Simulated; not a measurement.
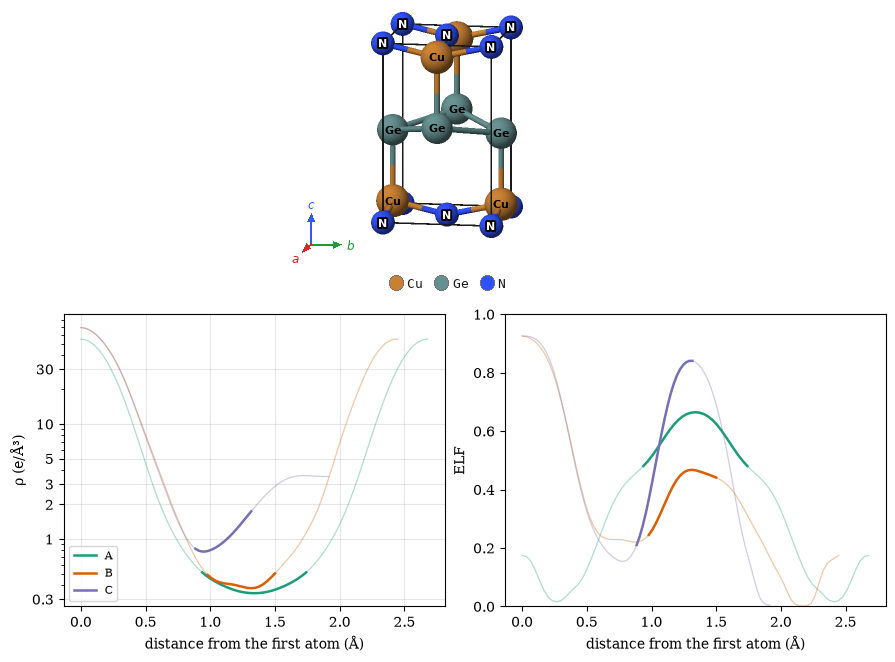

The picture shows: CuGeN. Valence electron density and ELF along straight lines between neighbouring atoms. Thin, pale parts lie inside the atomic spheres. The structure is drawn too.

Space group P4/nmm; a cell that goes back to a database of computed crystals (as listed there, or changed since), not necessarily the ambient phase; started from the CaClF-129 prototype, which need not be the ambient phase; computed without spin polarisation.

Method: DFT, r2SCAN+rVV10, plane waves, PAW.

In a PAW calculation such maps are meaningful between the atoms, not at the nuclei.

> Which curve belongs to which contact (Cu–Ge, Cu–N and Ge–Ge)? The first atom named is at distance zero.

Curve A: Ge–Ge (2.68 Å): the density is about 0.34 e/Å³ at the midpoint; the ELF peaks at about 0.65 between the atoms. Curve B: Cu–Ge (2.45 Å): the density is about 0.39 e/Å³ at the midpoint; the ELF is about 0.45 at the midpoint. Curve C: Cu–N (1.91 Å): ρ is about 0.78 e/Å³ halfway; the ELF peaks at about 0.85 in the valence shell of N, 0.6 Å from its nucleus, and is about 0.30 at the midpoint.

Time and hardware: the r2SCAN+rVV10 single point behind this (6 atoms in its input) needed 25 s of wall time on 2 threads of Arm Neoverse V1, with a peak memory of 0.76 GiB. The host was shared, so the time is rough. The program was a development build.
